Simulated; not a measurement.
GaNH$_{5}$: several calculations on one system

Part 1: Relaxation

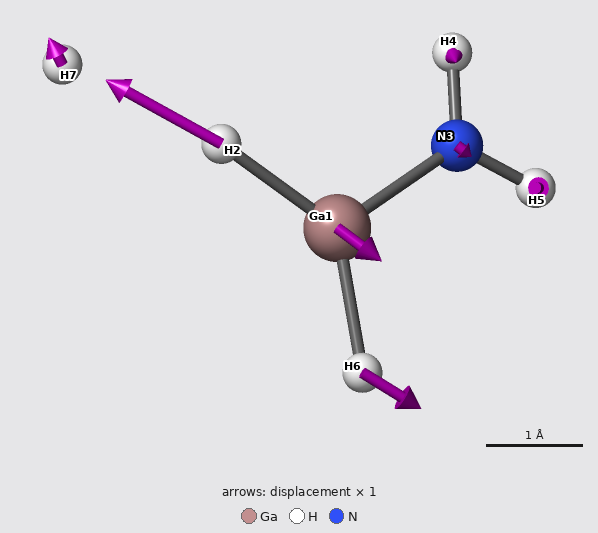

A relaxation of GaNH5 (multiplicity 2). The starting structure is drawn; purple arrows show the displacements, at their true length. The two geometries are superimposed by the best rigid fit.

A ball-and-stick model, seen at a tilt.

The run was meant to prepare an end point of a later path (reaction) calculation, from a guessed geometry; whether the relaxed structure still is that end point isn't judged here.

Level of theory: UKS B3LYP-D4/def2-TZVP. Settings: collinear spin; force threshold 0.03 eV/Å; at most 50 steps.

Q: What happened in the run?

A: Over 19 accepted moves (20 points after the start) the energy falls by 24.9 kcal/mol. Largest force component: 0.098 eV/Å at the start, 0.014 eV/Å at the end. The line search rejected the trial step at point 15 of the run, counted from 0. The forces were under the threshold at step 2 (counted from 0), but the run went on from there. The atom that moves furthest after the best rigid fit is H2 (1.39 Å). By element the largest moves are H 1.39 Å, Ga 0.60 Å, N 0.19 Å. Near-neighbour distances that change, for instance: Ga1–H2 1.571 → 3.493 Å, H2–H7 1.860 → 0.745 Å, Ga1–H6 1.562 → 1.601 Å, Ga1–N3 1.825 → 1.838 Å. New bonds form, among them: H2–H7 (1.86 → 0.75 Å). Bonds break, among them: Ga1–H2 (1.57 → 3.49 Å).

Part 2: Relaxation

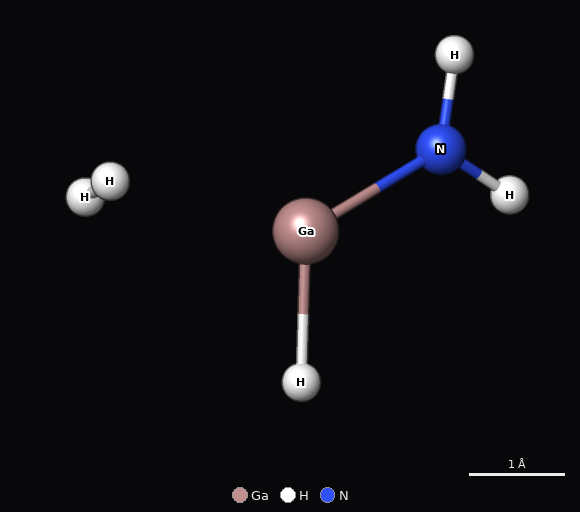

This is the input geometry for a relaxation of GaNH5 (multiplicity 2). The picture is a ball-and-stick view, seen at a tilt.

The run was meant to prepare an end point of a later path (reaction) calculation, from a guessed geometry; whether the relaxed structure still is that end point isn't judged here.

Computed with UKS B3LYP-D4/def2-TZVP.

Input file:
```yaml
crystal:
  periodic: [false, false, false]
  atoms:
    - { symbol: Ga, position_ang: [-0.088654, -0.570473, -0.502751] }
    - { symbol: H, position_ang: [0.024317, -0.243751, 2.248779] }
    - { symbol: "N", position_ang: [1.605359, -0.081121, -1.022312] }
    - { symbol: H, position_ang: [2.425631, -0.654932, -0.912242] }
    - { symbol: H, position_ang: [1.82169, 0.811128, -1.437764] }
    - { symbol: H, position_ang: [-1.250746, 0.500007, -0.752013] }
    - { symbol: H, position_ang: [0.034903, 0.239141, 2.768303] }
magnetization:
  spin_polarized: true
  initial_magnetization: 1
basis:
  gaussian: { orbitals: def2-TZVP }
hamiltonian:
  xc: b3lyp
  dispersion: d4
relax:
  f_tol: 0.03
  max_steps: 50
output:
  orbitals: {}
```

Run as
```bash
dft run input.yaml --threads 4 --pin off --max-ram 5120MiB --backend cpu --events-out ev --progress --plain --runs-dir out
```

Question: Where does the relaxation end?

Answer: H2 moves most after the best rigid fit: 0.52 Å. Largest moves by element: H 0.52 Å, N 0.17 Å, Ga 0.15 Å. Near-neighbour distances that change, for instance: H2–H7 0.709 → 0.745 Å. The energy falls by 0.042 eV in 11 accepted moves (15 points after the start). Largest force component: 1.1 eV/Å at the start, 0.018 eV/Å at the end. The line search rejected the trial steps at points 5, 11, 13, 14 of the run, counted from 0. The forces were under the threshold at step 4 (counted from 0), but the run went on from there. Cost: 22 s on 4 threads of Arm Neoverse V1, on a shared host, peak memory 0.23 GiB.

Final geometry:

```xyz
7

Ga    0.0025   -0.6196   -0.6159
H    -0.1541   -0.3492    2.7292
N     1.6688   -0.0841   -1.1806
H     2.4754   -0.6855   -1.2226
H     1.8800    0.8515   -1.4952
H    -1.1468    0.4951   -0.6305
H    -0.1534    0.3918    2.8056
```

The end point in the same view:

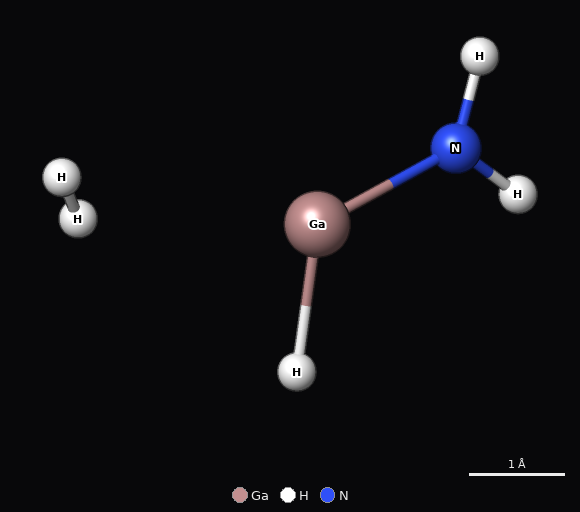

Limits of the set-up: the start holds two separate molecules, 2.8 Å apart at their closest, whose relative position is a soft coordinate.

Part 3: Path

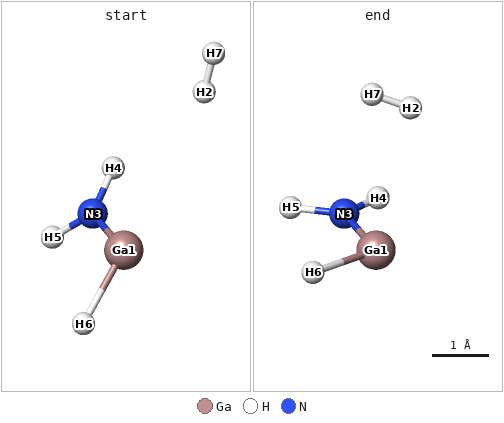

The two relaxed end points of a path for GaNH5 (multiplicity 2), made up at the start of GaNH3 and H2. The picture is a ball-and-stick view, seen from a free direction.

Level of theory: UKS B3LYP-D4/def2-TZVP.

Settings: 5 movable images; climbing image; force threshold 0.05 eV/Å; iteration limit 60.

Start:
```xyz
7

Ga   -0.2324   -0.0178   -0.6306
H     0.0841   -0.3422    2.8325
N     1.5377    0.0076   -1.1253
H     2.2915   -0.3537   -0.5638
H     1.8697    0.3926   -1.9978
H    -1.2729    0.6140   -1.6708
H     0.2948   -0.3006    3.5460
```

End:
```xyz
7

Ga   -0.0432   -0.5467   -0.6331
H    -0.1173   -0.4532    2.7244
N     1.6376   -0.0690   -1.2065
H     2.4098   -0.7086   -1.2996
H     1.8922    0.8701   -1.4750
H    -1.1312    0.6260   -0.5608
H    -0.0753    0.2814    2.8407
```

### Predict the minimum-energy path and its barrier.

The barrier is about 0.264 eV in both directions, with image 4 at the top; the ends have nearly the same energy. No bond forms or breaks between the ends. Among the angles between lasting bonds that change up to the highest image: Ga1–N3–H4 124.5° → 113.9°, H4–N3–H5 111.9° → 106.0°. The band is converged. At the top, the vibrational analysis gives one imaginary mode (403i cm⁻¹), as a transition state must have.

Energies of the converged images:

| image | path (Å) | E (eV) |
| --- | --- | --- |
| 0 | 0.00 | 0.000 |
| 1 | 2.12 | 0.002 |
| 2 | 4.25 | 0.010 |
| 3 | 6.37 | 0.010 |
| 4 | 8.50 | 0.264 |
| 5 | 9.97 | -0.004 |
| 6 | 11.44 | -0.003 |

The geometry at the top of the path:

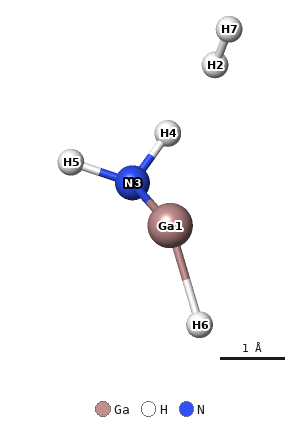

Limits of the set-up: the start holds two separate molecules, 3.5 Å apart at their closest, whose relative position is a soft coordinate.

The run took 3.9 min on 4 threads of Arm Neoverse V1, on a shared host, peak memory 0.24 GiB.
